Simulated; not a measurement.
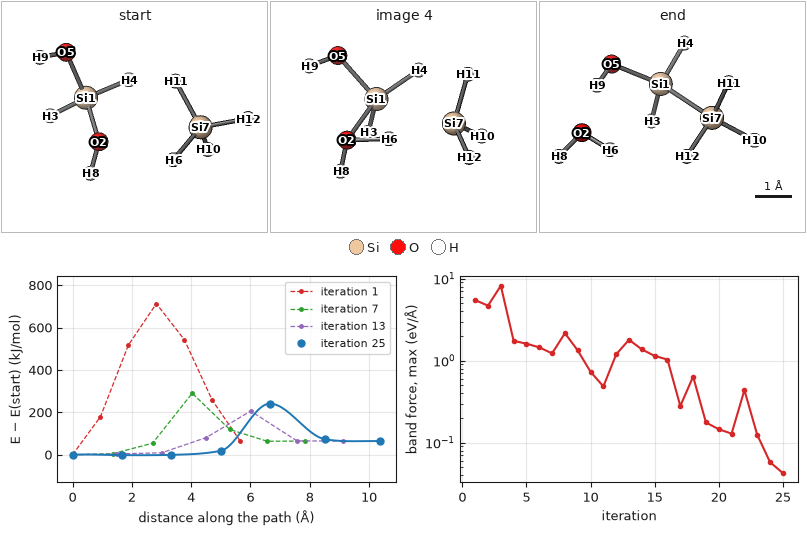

A search for the minimum-energy path of Si$_{2}$H$_{8}$O$_{2}$, made up of SiH4O2 and SiH4 by the nudged elastic band. Images are numbered from 0 (start) to 6 (end). The plot follows the band through its iterations. Style: ball-and-stick. Shown from a free direction.

Computed with RKS PBE0-D4/def2-SVP. Settings: 5 movable images; climbing image.

**Did the band converge, and can the barrier be trusted?**

The run is converged, with reservations. The band converged in 25 iterations. The largest component of the band force went from 5.5 to 0.043 eV/Å. The climbing image converged on the top of the path. Its curvatures weren't checked. The largest force component is 0.45 eV/Å at the start and 0.45 eV/Å at the end; an end with forces this large is no minimum, and the barrier measured from it can be far off. The first iteration put the highest image at 713.1 kJ/mol. Forward barrier 241.2 kJ/mol, backward barrier 176.6 kJ/mol, with image 4 at the top; the reaction energy is +64.6 kJ/mol. Image 1 lies below both ends, at −1.7 kJ/mol, so an end isn't at the bottom of its valley.

Limits of the set-up: the start holds two separate molecules, 3.0 Å apart at their closest, whose relative position is a soft coordinate.

Time and hardware: the run behind this (12 atoms in its input) took 2.9 min on 4 threads of Arm Neoverse V2. Command: `dft run in.yaml --threads 4 --pin off --events-out ev --progress --plain --max-ram 9574MiB`. The host was shared, and the program was a development build.
